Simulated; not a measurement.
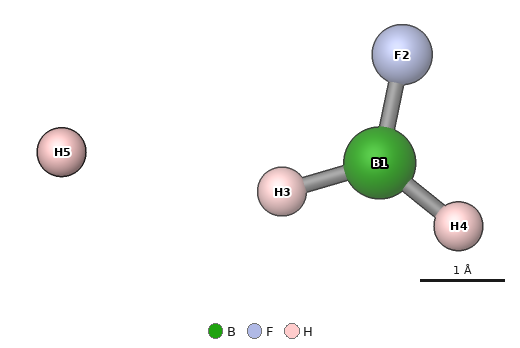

Figure 1. The input geometry (ball-and-stick view, seen on its broad side; atoms are numbered from 1 in the order of the input). Bond lengths as drawn: B–F 1.33 Å and B–H 1.22 Å.

## Run report: BH$_{3}$F, molecular dynamics (part 1 of 3)

System: BH$_{3}$F, multiplicity 2.
Method: UKS PBE-D4/def2-SVP.

It belongs to a series of runs on one base structure; here: dynamics from the highest image of the converged band. Figures and captions count atoms from 1; the log counts them from 0 in places.

Log
```
Engine: dft, x86_64-unknown-linux-gnu
Functional definition: PBE
  parameter kappa = 0.804
  parameter beta = 0.06672455060314922
  exchange = pbe_x(kappa = kappa, mu = beta*pi^2/3)
  correlation = pbe_c(beta = beta)
476 factors; their error is unknown
mean field evaluation 1: about -3432.4201 eV, gradient 1.5e1 eV
mean field evaluation 2: about -3431.7933 eV, gradient 2.4e1 eV
mean field evaluation 4: about -3433.4749 eV, gradient 6.6e-1 eV
mean field evaluation 8: about -3433.4590 eV, gradient 3.6e-2 eV
mean field -3433.45905380 eV, -126.1772929451 hartree, gradient 2.9e-5 eV, S^2 0.750014; 0 other end points of the search recorded, 0 dependent functions left out
the calculation of the forces begins
reference -3433.45908925 eV, -126.1772942479 hartree; 9, 8 occupied and 34, 35 virtual orbitals, 476 factors
md step     0: t =     0.00 fs  T =   300.0 K  F+E_penalty+E_count = -3433.48564730 eV  E_kin = 0.116334 eV  conserved = -3433.36931330 eV  (23 SCF iters)
these checks for a lower state are left out or cut short: starts, cluster_reference, orbital_swaps, neighbouring_geometries, increment
476 factors; their error is unknown
mean field evaluation 16: about -3433.4750 eV, gradient 7.6e-4 eV
mean field -3433.45656823 eV, -126.1772016022 hartree, gradient 2.2e-5 eV, S^2 0.750016; 0 other end points of the search recorded, 0 dependent functions left out
the calculation of the forces begins
reference -3433.45660361 eV, -126.1772029022 hartree; 9, 8 occupied and 34, 35 virtual orbitals, 476 factors
md step     1: t =     0.50 fs  T =   293.8 K  F+E_penalty+E_count = -3433.48321270 eV  E_kin = 0.113935 eV  conserved = -3433.36927774 eV  (28 SCF iters)
[... from here on the SCF iterations and repeated set-up lines of each step are left out, up to the last step ...]
md step     2: t =     1.00 fs  T =   277.5 K  F+E_penalty+E_count = -3433.47682512 eV  E_kin = 0.107614 eV  conserved = -3433.36921089 eV  (27 SCF iters)
md step     3: t =     1.50 fs  T =   253.7 K  F+E_penalty+E_count = -3433.46748931 eV  E_kin = 0.098362 eV  conserved = -3433.36912731 eV  (28 SCF iters)
md step     4: t =     2.00 fs  T =   225.5 K  F+E_penalty+E_count = -3433.45648784 eV  E_kin = 0.087446 eV  conserved = -3433.36904212 eV  (26 SCF iters)
md step     5: t =     2.50 fs  T =   196.4 K  F+E_penalty+E_count = -3433.44514613 eV  E_kin = 0.076179 eV  conserved = -3433.36896759 eV  (27 SCF iters)
md step     6: t =     3.00 fs  T =   169.5 K  F+E_penalty+E_count = -3433.43463244 eV  E_kin = 0.065720 eV  conserved = -3433.36891255 eV  (27 SCF iters)
md step     7: t =     3.50 fs  T =   146.8 K  F+E_penalty+E_count = -3433.42581159 eV  E_kin = 0.056929 eV  conserved = -3433.36888241 eV  (27 SCF iters)
md step     8: t =     4.00 fs  T =   129.7 K  F+E_penalty+E_count = -3433.41915883 eV  E_kin = 0.050280 eV  conserved = -3433.36887848 eV  (26 SCF iters)
md step     9: t =     4.50 fs  T =   118.2 K  F+E_penalty+E_count = -3433.41473569 eV  E_kin = 0.045837 eV  conserved = -3433.36889872 eV  (22 SCF iters)
md step    10: t =     5.00 fs  T =   111.6 K  F+E_penalty+E_count = -3433.41222383 eV  E_kin = 0.043286 eV  conserved = -3433.36893767 eV  (22 SCF iters)
md step    11: t =     5.50 fs  T =   108.4 K  F+E_penalty+E_count = -3433.41101481 eV  E_kin = 0.042028 eV  conserved = -3433.36898663 eV  (22 SCF iters)
md step    12: t =     6.00 fs  T =   106.5 K  F+E_penalty+E_count = -3433.41035193 eV  E_kin = 0.041318 eV  conserved = -3433.36903427 eV  (27 SCF iters)
md step    13: t =     6.50 fs  T =   104.3 K  F+E_penalty+E_count = -3433.40951328 eV  E_kin = 0.040446 eV  conserved = -3433.36906771 eV  (27 SCF iters)
md step    14: t =     7.00 fs  T =   100.4 K  F+E_penalty+E_count = -3433.40801318 eV  E_kin = 0.038938 eV  conserved = -3433.36907518 eV  (26 SCF iters)
md step    15: t =     7.50 fs  T =    94.7 K  F+E_penalty+E_count = -3433.40578033 eV  E_kin = 0.036730 eV  conserved = -3433.36905001 eV  (27 SCF iters)
md step    16: t =     8.00 fs  T =    88.4 K  F+E_penalty+E_count = -3433.40325458 eV  E_kin = 0.034260 eV  conserved = -3433.36899421 eV  (27 SCF iters)
md step    17: t =     8.50 fs  T =    83.6 K  F+E_penalty+E_count = -3433.40134524 eV  E_kin = 0.032424 eV  conserved = -3433.36892076 eV  (25 SCF iters)
md step    18: t =     9.00 fs  T =    83.5 K  F+E_penalty+E_count = -3433.40122107 eV  E_kin = 0.032369 eV  conserved = -3433.36885191 eV  (22 SCF iters)
md step    19: t =     9.50 fs  T =    90.6 K  F+E_penalty+E_count = -3433.40396292 eV  E_kin = 0.035150 eV  conserved = -3433.36881258 eV  (21 SCF iters)
md step    20: t =    10.00 fs  T =   106.7 K  F+E_penalty+E_count = -3433.41018093 eV  E_kin = 0.041360 eV  conserved = -3433.36882094 eV  (21 SCF iters)
md step    21: t =    10.50 fs  T =   131.2 K  F+E_penalty+E_count = -3433.41973907 eV  E_kin = 0.050859 eV  conserved = -3433.36888039 eV  (22 SCF iters)
md step    22: t =    11.00 fs  T =   161.8 K  F+E_penalty+E_count = -3433.43170507 eV  E_kin = 0.062727 eV  conserved = -3433.36897773 eV  (27 SCF iters)
md step    23: t =    11.50 fs  T =   194.6 K  F+E_penalty+E_count = -3433.44455441 eV  E_kin = 0.075466 eV  conserved = -3433.36908824 eV  (27 SCF iters)
md step    24: t =    12.00 fs  T =   225.3 K  F+E_penalty+E_count = -3433.45655009 eV  E_kin = 0.087365 eV  conserved = -3433.36918548 eV  (26 SCF iters)
md step    25: t =    12.50 fs  T =   249.9 K  F+E_penalty+E_count = -3433.46615448 eV  E_kin = 0.096905 eV  conserved = -3433.36924949 eV  (26 SCF iters)
md step    26: t =    13.00 fs  T =   265.8 K  F+E_penalty+E_count = -3433.47234049 eV  E_kin = 0.103068 eV  conserved = -3433.36927223 eV  (26 SCF iters)
md step    27: t =    13.50 fs  T =   272.0 K  F+E_penalty+E_count = -3433.47472732 eV  E_kin = 0.105471 eV  conserved = -3433.36925653 eV  (25 SCF iters)
md step    28: t =    14.00 fs  T =   269.1 K  F+E_penalty+E_count = -3433.47354547 eV  E_kin = 0.104333 eV  conserved = -3433.36921256 eV  (26 SCF iters)
md step    29: t =    14.50 fs  T =   258.7 K  F+E_penalty+E_count = -3433.46948357 eV  E_kin = 0.100330 eV  conserved = -3433.36915327 eV  (25 SCF iters)
md step    30: t =    15.00 fs  T =   243.4 K  F+E_penalty+E_count = -3433.46348545 eV  E_kin = 0.094394 eV  conserved = -3433.36909112 eV  (25 SCF iters)
md step    31: t =    15.50 fs  T =   225.7 K  F+E_penalty+E_count = -3433.45655280 eV  E_kin = 0.087517 eV  conserved = -3433.36903565 eV  (25 SCF iters)
md step    32: t =    16.00 fs  T =   207.8 K  F+E_penalty+E_count = -3433.44958746 eV  E_kin = 0.080594 eV  conserved = -3433.36899328 eV  (25 SCF iters)
md step    33: t =    16.50 fs  T =   191.6 K  F+E_penalty+E_count = -3433.44328337 eV  E_kin = 0.074316 eV  conserved = -3433.36896754 eV  (25 SCF iters)
md step    34: t =    17.00 fs  T =   178.2 K  F+E_penalty+E_count = -3433.43806549 eV  E_kin = 0.069106 eV  conserved = -3433.36895969 eV  (25 SCF iters)
md step    35: t =    17.50 fs  T =   167.9 K  F+E_penalty+E_count = -3433.43406834 eV  E_kin = 0.065099 eV  conserved = -3433.36896901 eV  (25 SCF iters)
md step    36: t =    18.00 fs  T =   160.3 K  F+E_penalty+E_count = -3433.43114936 eV  E_kin = 0.062157 eV  conserved = -3433.36899270 eV  (25 SCF iters)
md step    37: t =    18.50 fs  T =   154.5 K  F+E_penalty+E_count = -3433.42893848 eV  E_kin = 0.059913 eV  conserved = -3433.36902544 eV  (26 SCF iters)
md step    38: t =    19.00 fs  T =   149.2 K  F+E_penalty+E_count = -3433.42692838 eV  E_kin = 0.057869 eV  conserved = -3433.36905925 eV  (23 SCF iters)
md step    39: t =    19.50 fs  T =   143.2 K  F+E_penalty+E_count = -3433.42460622 eV  E_kin = 0.055522 eV  conserved = -3433.36908374 eV  (25 SCF iters)
md step    40: t =    20.00 fs  T =   135.5 K  F+E_penalty+E_count = -3433.42161658 eV  E_kin = 0.052528 eV  conserved = -3433.36908851 eV  (25 SCF iters)
md step    41: t =    20.50 fs  T =   126.0 K  F+E_penalty+E_count = -3433.41792158 eV  E_kin = 0.048855 eV  conserved = -3433.36906637 eV  (27 SCF iters)
md step    42: t =    21.00 fs  T =   115.8 K  F+E_penalty+E_count = -3433.41390541 eV  E_kin = 0.044888 eV  conserved = -3433.36901746 eV  (27 SCF iters)
md step    43: t =    21.50 fs  T =   106.8 K  F+E_penalty+E_count = -3433.41036212 eV  E_kin = 0.041410 eV  conserved = -3433.36895206 eV  (27 SCF iters)
md step    44: t =    22.00 fs  T =   101.7 K  F+E_penalty+E_count = -3433.40832805 eV  E_kin = 0.039438 eV  conserved = -3433.36888965 eV  (26 SCF iters)
md step    45: t =    22.50 fs  T =   103.0 K  F+E_penalty+E_count = -3433.40877710 eV  E_kin = 0.039924 eV  conserved = -3433.36885312 eV  (25 SCF iters)
md step    46: t =    23.00 fs  T =   111.9 K  F+E_penalty+E_count = -3433.41226947 eV  E_kin = 0.043410 eV  conserved = -3433.36885961 eV  (26 SCF iters)
md step    47: t =    23.50 fs  T =   128.4 K  F+E_penalty+E_count = -3433.41869130 eV  E_kin = 0.049779 eV  conserved = -3433.36891251 eV  (26 SCF iters)
md step    48: t =    24.00 fs  T =   150.1 K  F+E_penalty+E_count = -3433.42720484 eV  E_kin = 0.058206 eV  conserved = -3433.36899902 eV  (26 SCF iters)
md step    49: t =    24.50 fs  T =   173.7 K  F+E_penalty+E_count = -3433.43644394 eV  E_kin = 0.067349 eV  conserved = -3433.36909515 eV  (26 SCF iters)
md step    50: t =    25.00 fs  T =   195.2 K  F+E_penalty+E_count = -3433.44488097 eV  E_kin = 0.075706 eV  conserved = -3433.36917526 eV  (24 SCF iters)
md step    51: t =    25.50 fs  T =   211.5 K  F+E_penalty+E_count = -3433.45122328 eV  E_kin = 0.082002 eV  conserved = -3433.36922101 eV  (24 SCF iters)
md step    52: t =    26.00 fs  T =   220.4 K  F+E_penalty+E_count = -3433.45470196 eV  E_kin = 0.085476 eV  conserved = -3433.36922595 eV  (24 SCF iters)
md step    53: t =    26.50 fs  T =   221.7 K  F+E_penalty+E_count = -3433.45518035 eV  E_kin = 0.085985 eV  conserved = -3433.36919526 eV  (24 SCF iters)
md step    54: t =    27.00 fs  T =   216.5 K  F+E_penalty+E_count = -3433.45308633 eV  E_kin = 0.083945 eV  conserved = -3433.36914105 eV  (24 SCF iters)
md step    55: t =    27.50 fs  T =   206.7 K  F+E_penalty+E_count = -3433.44922950 eV  E_kin = 0.080152 eV  conserved = -3433.36907774 eV  (23 SCF iters)
md step    56: t =    28.00 fs  T =   194.9 K  F+E_penalty+E_count = -3433.44457773 eV  E_kin = 0.075559 eV  conserved = -3433.36901832 eV  (24 SCF iters)
md step    57: t =    28.50 fs  T =   183.3 K  F+E_penalty+E_count = -3433.44005367 eV  E_kin = 0.071082 eV  conserved = -3433.36897184 eV  (24 SCF iters)
md step    58: t =    29.00 fs  T =   173.9 K  F+E_penalty+E_count = -3433.43638628 eV  E_kin = 0.067443 eV  conserved = -3433.36894344 eV  (24 SCF iters)
md step    59: t =    29.50 fs  T =   167.9 K  F+E_penalty+E_count = -3433.43402435 eV  E_kin = 0.065089 eV  conserved = -3433.36893487 eV  (24 SCF iters)
md step    60: t =    30.00 fs  T =   165.5 K  F+E_penalty+E_count = -3433.43310462 eV  E_kin = 0.064159 eV  conserved = -3433.36894522 eV  (24 SCF iters)
md step    61: t =    30.50 fs  T =   166.3 K  F+E_penalty+E_count = -3433.43346298 eV  E_kin = 0.064491 eV  conserved = -3433.36897202 eV  (24 SCF iters)
md step    62: t =    31.00 fs  T =   169.3 K  F+E_penalty+E_count = -3433.43467858 eV  E_kin = 0.065668 eV  conserved = -3433.36901051 eV  (23 SCF iters)
md step    63: t =    31.50 fs  T =   173.0 K  F+E_penalty+E_count = -3433.43615101 eV  E_kin = 0.067097 eV  conserved = -3433.36905402 eV  (24 SCF iters)
md step    64: t =    32.00 fs  T =   175.7 K  F+E_penalty+E_count = -3433.43720947 eV  E_kin = 0.068115 eV  conserved = -3433.36909399 eV  (23 SCF iters)
md step    65: t =    32.50 fs  T =   175.7 K  F+E_penalty+E_count = -3433.43725099 eV  E_kin = 0.068130 eV  conserved = -3433.36912050 eV  (26 SCF iters)
md step    66: t =    33.00 fs  T =   172.2 K  F+E_penalty+E_count = -3433.43589330 eV  E_kin = 0.066768 eV  conserved = -3433.36912482 eV  (25 SCF iters)
md step    67: t =    33.50 fs  T =   165.1 K  F+E_penalty+E_count = -3433.43310803 eV  E_kin = 0.064006 eV  conserved = -3433.36910220 eV  (26 SCF iters)
md step    68: t =    34.00 fs  T =   155.3 K  F+E_penalty+E_count = -3433.42928763 eV  E_kin = 0.060233 eV  conserved = -3433.36905483 eV  (26 SCF iters)
md step    69: t =    34.50 fs  T =   144.9 K  F+E_penalty+E_count = -3433.42520074 eV  E_kin = 0.056207 eV  conserved = -3433.36899385 eV  (25 SCF iters)
md step    70: t =    35.00 fs  T =   136.4 K  F+E_penalty+E_count = -3433.42181442 eV  E_kin = 0.052877 eV  conserved = -3433.36893712 eV  (22 SCF iters)
md step    71: t =    35.50 fs  T =   131.8 K  F+E_penalty+E_count = -3433.42001636 eV  E_kin = 0.051113 eV  conserved = -3433.36890366 eV  (22 SCF iters)
md step    72: t =    36.00 fs  T =   132.6 K  F+E_penalty+E_count = -3433.42032408 eV  E_kin = 0.051418 eV  conserved = -3433.36890601 eV  (22 SCF iters)
md step    73: t =    36.50 fs  T =   138.6 K  F+E_penalty+E_count = -3433.42269525 eV  E_kin = 0.053751 eV  conserved = -3433.36894453 eV  (26 SCF iters)
md step    74: t =    37.00 fs  T =   148.3 K  F+E_penalty+E_count = -3433.42652409 eV  E_kin = 0.057517 eV  conserved = -3433.36900682 eV  (27 SCF iters)
md step    75: t =    37.50 fs  T =   159.3 K  F+E_penalty+E_count = -3433.43083142 eV  E_kin = 0.061758 eV  conserved = -3433.36907308 eV  (27 SCF iters)
md step    76: t =    38.00 fs  T =   168.8 K  F+E_penalty+E_count = -3433.43457014 eV  E_kin = 0.065447 eV  conserved = -3433.36912361 eV  (26 SCF iters)
md step    77: t =    38.50 fs  T =   174.8 K  F+E_penalty+E_count = -3433.43692685 eV  E_kin = 0.067780 eV  conserved = -3433.36914650 eV  (25 SCF iters)
md step    78: t =    39.00 fs  T =   176.3 K  F+E_penalty+E_count = -3433.43751306 eV  E_kin = 0.068373 eV  conserved = -3433.36913976 eV  (27 SCF iters)
md step    79: t =    39.50 fs  T =   173.5 K  F+E_penalty+E_count = -3433.43640412 eV  E_kin = 0.067294 eV  conserved = -3433.36910984 eV  (27 SCF iters)
md step    80: t =    40.00 fs  T =   167.6 K  F+E_penalty+E_count = -3433.43404659 eV  E_kin = 0.064979 eV  conserved = -3433.36906750 eV  (27 SCF iters)
md step    81: t =    40.50 fs  T =   160.1 K  F+E_penalty+E_count = -3433.43109490 eV  E_kin = 0.062071 eV  conserved = -3433.36902346 eV  (28 SCF iters)
md step    82: t =    41.00 fs  T =   152.8 K  F+E_penalty+E_count = -3433.42824271 eV  E_kin = 0.059257 eV  conserved = -3433.36898594 eV  (28 SCF iters)
md step    83: t =    41.50 fs  T =   147.3 K  F+E_penalty+E_count = -3433.42609185 eV  E_kin = 0.057132 eV  conserved = -3433.36895939 eV  (28 SCF iters)
md step    84: t =    42.00 fs  T =   144.7 K  F+E_penalty+E_count = -3433.42507517 eV  E_kin = 0.056130 eV  conserved = -3433.36894544 eV  (27 SCF iters)
md step    85: t =    42.50 fs  T =   145.7 K  F+E_penalty+E_count = -3433.42542435 eV  E_kin = 0.056480 eV  conserved = -3433.36894411 eV  (26 SCF iters)
md step    86: t =    43.00 fs  T =   150.1 K  F+E_penalty+E_count = -3433.42716596 eV  E_kin = 0.058211 eV  conserved = -3433.36895470 eV  (27 SCF iters)
md step    87: t =    43.50 fs  T =   157.7 K  F+E_penalty+E_count = -3433.43013184 eV  E_kin = 0.061156 eV  conserved = -3433.36897608 eV  (27 SCF iters)
md step    88: t =    44.00 fs  T =   167.6 K  F+E_penalty+E_count = -3433.43397985 eV  E_kin = 0.064974 eV  conserved = -3433.36900617 eV  (27 SCF iters)
md step    89: t =    44.50 fs  T =   178.4 K  F+E_penalty+E_count = -3433.43823068 eV  E_kin = 0.069189 eV  conserved = -3433.36904127 eV  (27 SCF iters)
md step    90: t =    45.00 fs  T =   188.9 K  F+E_penalty+E_count = -3433.44233051 eV  E_kin = 0.073255 eV  conserved = -3433.36907568 eV  (27 SCF iters)
md step    91: t =    45.50 fs  T =   197.6 K  F+E_penalty+E_count = -3433.44574368 eV  E_kin = 0.076642 eV  conserved = -3433.36910189 eV  (27 SCF iters)
md step    92: t =    46.00 fs  T =   203.6 K  F+E_penalty+E_count = -3433.44806760 eV  E_kin = 0.078955 eV  conserved = -3433.36911277 eV  (27 SCF iters)
md step    93: t =    46.50 fs  T =   206.4 K  F+E_penalty+E_count = -3433.44914101 eV  E_kin = 0.080037 eV  conserved = -3433.36910402 eV  (27 SCF iters)
md step    94: t =    47.00 fs  T =   206.4 K  F+E_penalty+E_count = -3433.44910535 eV  E_kin = 0.080028 eV  conserved = -3433.36907704 eV  (26 SCF iters)
md step    95: t =    47.50 fs  T =   204.6 K  F+E_penalty+E_count = -3433.44837777 eV  E_kin = 0.079337 eV  conserved = -3433.36904028 eV  (27 SCF iters)
md step    96: t =    48.00 fs  T =   202.5 K  F+E_penalty+E_count = -3433.44751887 eV  E_kin = 0.078511 eV  conserved = -3433.36900746 eV  (25 SCF iters)
md step    97: t =    48.50 fs  T =   201.2 K  F+E_penalty+E_count = -3433.44702319 eV  E_kin = 0.078030 eV  conserved = -3433.36899271 eV  (26 SCF iters)
md step    98: t =    49.00 fs  T =   201.4 K  F+E_penalty+E_count = -3433.44710748 eV  E_kin = 0.078103 eV  conserved = -3433.36900414 eV  (25 SCF iters)
md step    99: t =    49.50 fs  T =   202.6 K  F+E_penalty+E_count = -3433.44759080 eV  E_kin = 0.078551 eV  conserved = -3433.36903947 eV  (26 SCF iters)
md step   100: t =    50.00 fs  T =   203.3 K  F+E_penalty+E_count = -3433.44793137 eV  E_kin = 0.078845 eV  conserved = -3433.36908620 eV  (26 SCF iters)
md step   101: t =    50.50 fs  T =   201.9 K  F+E_penalty+E_count = -3433.44741571 eV  E_kin = 0.078289 eV  conserved = -3433.36912679 eV  (26 SCF iters)
md step   102: t =    51.00 fs  T =   196.7 K  F+E_penalty+E_count = -3433.44542421 eV  E_kin = 0.076278 eV  conserved = -3433.36914579 eV  (25 SCF iters)
md step   103: t =    51.50 fs  T =   187.0 K  F+E_penalty+E_count = -3433.44166472 eV  E_kin = 0.072529 eV  conserved = -3433.36913607 eV  (24 SCF iters)
md step   104: t =    52.00 fs  T =   173.3 K  F+E_penalty+E_count = -3433.43628548 eV  E_kin = 0.067185 eV  conserved = -3433.36910005 eV  (24 SCF iters)
md step   105: t =    52.50 fs  T =   156.8 K  F+E_penalty+E_count = -3433.42984070 eV  E_kin = 0.060793 eV  conserved = -3433.36904772 eV  (25 SCF iters)
md step   106: t =    53.00 fs  T =   139.6 K  F+E_penalty+E_count = -3433.42314018 eV  E_kin = 0.054148 eV  conserved = -3433.36899202 eV  (25 SCF iters)
md step   107: t =    53.50 fs  T =   124.1 K  F+E_penalty+E_count = -3433.41705125 eV  E_kin = 0.048107 eV  conserved = -3433.36894425 eV  (25 SCF iters)
md step   108: t =    54.00 fs  T =   111.9 K  F+E_penalty+E_count = -3433.41232162 eV  E_kin = 0.043410 eV  conserved = -3433.36891170 eV  (25 SCF iters)
md step   109: t =    54.50 fs  T =   104.6 K  F+E_penalty+E_count = -3433.40946461 eV  E_kin = 0.040568 eV  conserved = -3433.36889673 eV  (23 SCF iters)
md step   110: t =    55.00 fs  T =   102.7 K  F+E_penalty+E_count = -3433.40871723 eV  E_kin = 0.039819 eV  conserved = -3433.36889822 eV  (23 SCF iters)
md step   111: t =    55.50 fs  T =   106.1 K  F+E_penalty+E_count = -3433.41005405 eV  E_kin = 0.041141 eV  conserved = -3433.36891329 eV  (22 SCF iters)
md step   112: t =    56.00 fs  T =   114.2 K  F+E_penalty+E_count = -3433.41323181 eV  E_kin = 0.044293 eV  conserved = -3433.36893852 eV  (22 SCF iters)
md step   113: t =    56.50 fs  T =   126.0 K  F+E_penalty+E_count = -3433.41784462 eV  E_kin = 0.048874 eV  conserved = -3433.36897054 eV  (22 SCF iters)
```

Time and hardware: the PBE-D4/def2-SVP dynamics run behind this (5 atoms in its input) took 68 s (wall time) on one thread of AMD EPYC 9B45 (Zen 5), with a peak memory of 0.11 GiB. Launch command: `dft run input.yaml --threads 1 --pin off --max-ram 2048MiB --backend cpu --events-out ev --progress --plain --runs-dir out`. The host was shared, so the time is rough. The program was a development build.
